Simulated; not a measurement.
```yaml
atoms:
  - { symbol: Zn, position_ang: [-0.2832, -0.0173, 0.0925] }
  - { symbol: O, position_ang: [-0.3090, 0.1906, 1.8692] }
  - { symbol: H, position_ang: [-1.0301, -0.3032, 2.3019] }
  - { symbol: O, position_ang: [-0.1999, 0.0101, -1.6900] }
  - { symbol: H, position_ang: [0.1687, -0.8262, -2.0338] }
  - { symbol: H, position_ang: [2.2946, -0.6137, 0.9220] }
  - { symbol: H, position_ang: [1.7369, -0.4810, 1.3659] }
```

Not at a stationary point (largest force 1.9 eV/Å).

The calculation used an electronic-structure code, RKS PBE-D4/def2-SVP.

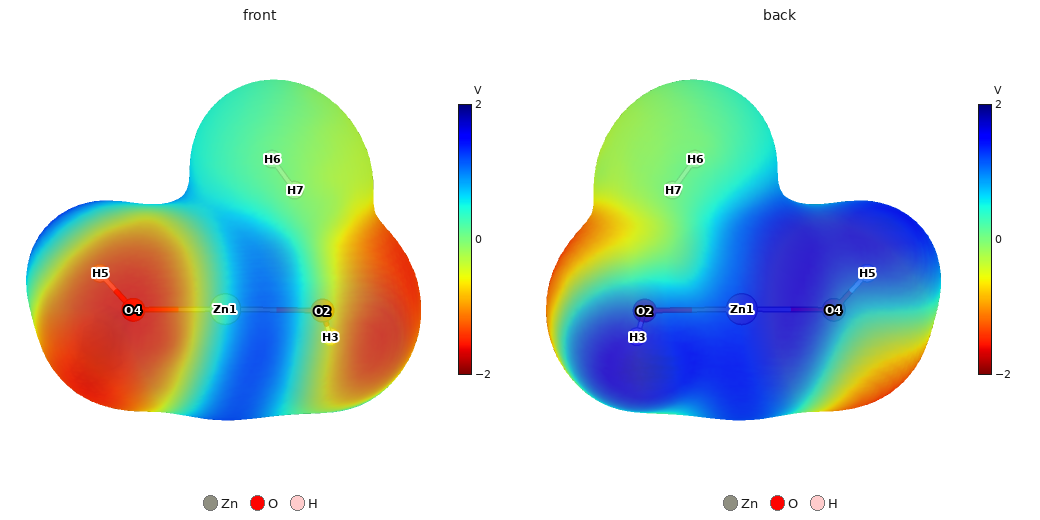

H₂O₂Zn···H₂. The electrostatic potential painted on the density surface at 0.001 e/bohr³, seen from the front and from behind; red is negative and blue positive.

Describe the electrostatic potential map.

The most negative region (about −1.6 V) lies over O4, the most positive (about +1.6 V) over H3. O4 is a likely acceptor of a hydrogen bond.

Time and hardware: the PBE-D4/def2-SVP relaxation behind this (7 atoms in its input) took 18 s on one thread of Arm Neoverse V2, with a peak memory of 0.14 GiB. The host was shared, and the program was a development build.
